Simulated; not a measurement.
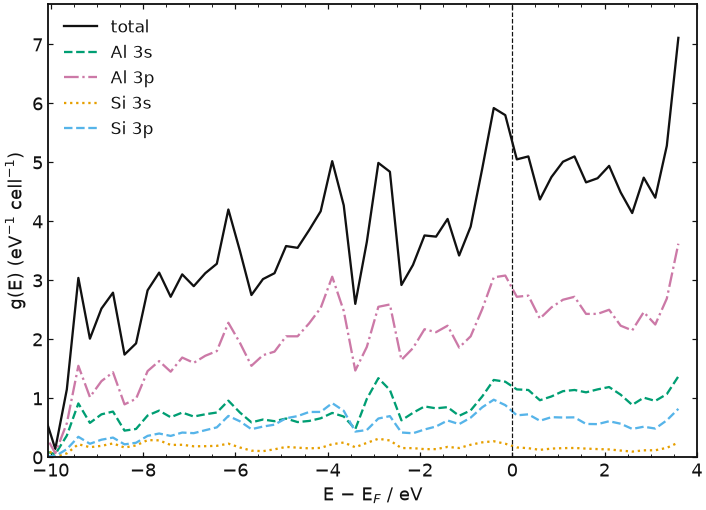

Density of states. Energies are counted from the Fermi level. The partial curves are projected on Löwdin-orthogonalised atomic shells.

Structure: Al₅Si, space group P1 (No. 1), 12 atoms in the cell, a cell with substituted atoms; a = 4.95 Å, b = 4.95 Å, c = 8.99 Å, α = 88.67°, β = 90.87°, γ = 119.51°.

DFT with r2SCAN, PAW plane waves, no spin polarisation, 4×4×2 k mesh, 500 eV cutoff.

### Metal or insulator, and how many states lie at the Fermi level?

It is a metal. The density of states at the Fermi level is about 5.4 per eV and cell (mean within 0.25 eV), or 0.45 per atom.

### Which states dominate at the Fermi level?

By projected weight, the states within 0.3 eV of the Fermi level are Al 3p (55 %), Al 3s (25 %) and Si 3p (15 %).

The structure was built from a prototype or by substitution, so it need not be a known phase. The atoms aren't at rest in this cell (largest force 8.7 eV/Å), so the relaxed material can differ. The cell is at 6 GPa in this functional.

Run time: the run behind this (12 atoms in its input) took 30 s of wall time on 2 threads (processor not recorded). The program was a development build.
